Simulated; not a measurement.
# Band structure of TcSe₂, by shell

A single layer of TcSe₂ with a hexagonal cell, 3.5 Å from its lowest to its highest nuclei, with a = 3.100 Å in the plane. Calculated with the LDA functional (a plane-wave cutoff of 500 eV and 12 × 12 × 1 k-points). The size of the dots shows how much of each state lies on each shell, as shares of the weight projected on atoms.

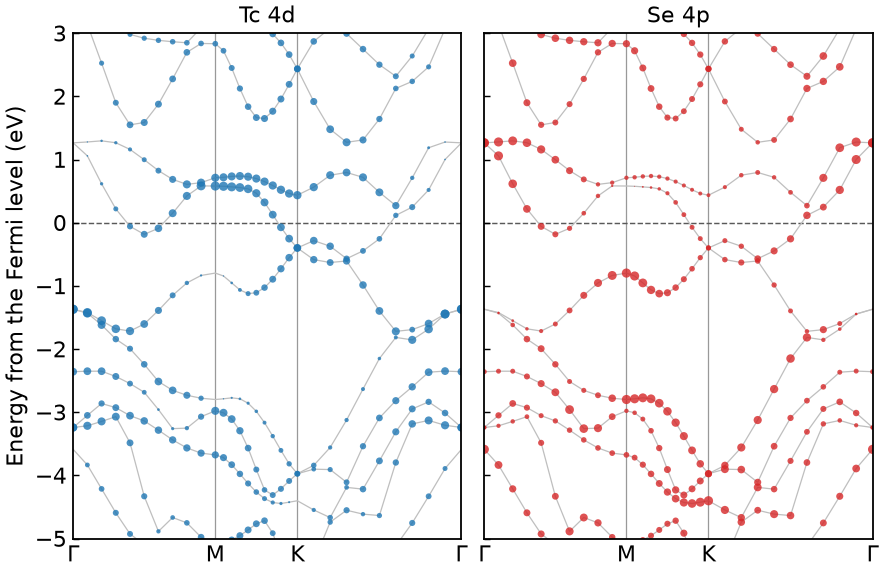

Within 0.3 eV of the Fermi level the states on these lines have 57 % of their weight on Tc 4d and 43 % on Se 4p. The run leaves out spin–orbit coupling, which splits some of these bands by up to a few tenths of an eV.

The run (SCF and bands, LDA, TcSe2, 3 atoms, k-mesh 12×12×1, cutoff 500 eV) took 13 s on 4 threads of Arm Neoverse V1, shared host.
